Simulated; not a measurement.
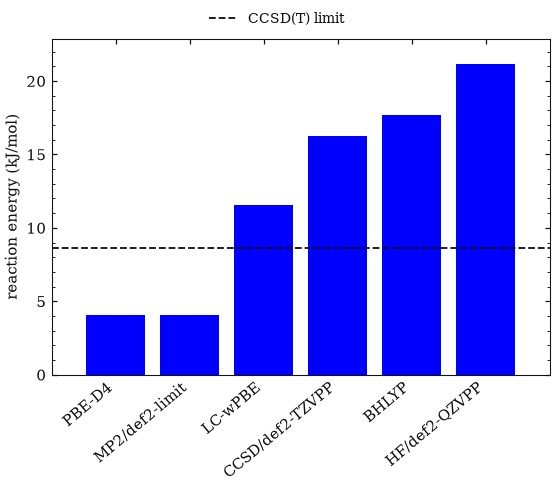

Electronic reaction energy of SiH₃O₂Br (O[SiH](O)Br) + HCl (Cl) → SiH₂OBrCl (O[SiH](Cl)Br) + H₂O (O) (SMILES in brackets) at several levels (functionals in def2-TZVPP unless a basis is named), isolated molecules at PBE0-D4 triple-zeta geometries, minima by their frequencies, no zero-point or thermal terms. The line is frozen-core CCSD(T) at the basis limit (MP2 extrapolated from triple and quadruple zeta, plus CCSD(T) less MP2 in a smaller set). No dispersion term is added to LC-wPBE and BHLYP. The distance of CCSD/def2-TZVPP to the limit includes basis error. The limit lies 6.0 kJ/mol from CCSD(T)/def2-TZVPP, so the line itself is uncertain by a part of that.

What range do the values span, the line included?

Answer. From 4.1 kJ/mol (PBE-D4) to 21.2 kJ/mol (HF/def2-QZVPP).

Which level comes closest to the line (CCSD(T) limit), and which misses most?

Answer. Closest LC-wPBE (11.6 kJ/mol), against 8.7 kJ/mol; farthest HF/def2-QZVPP (21.2 kJ/mol).

Caveats: no scalar relativity up to krypton; outer-core shells are correlated without core-valence functions, which makes the correlated values less sure.
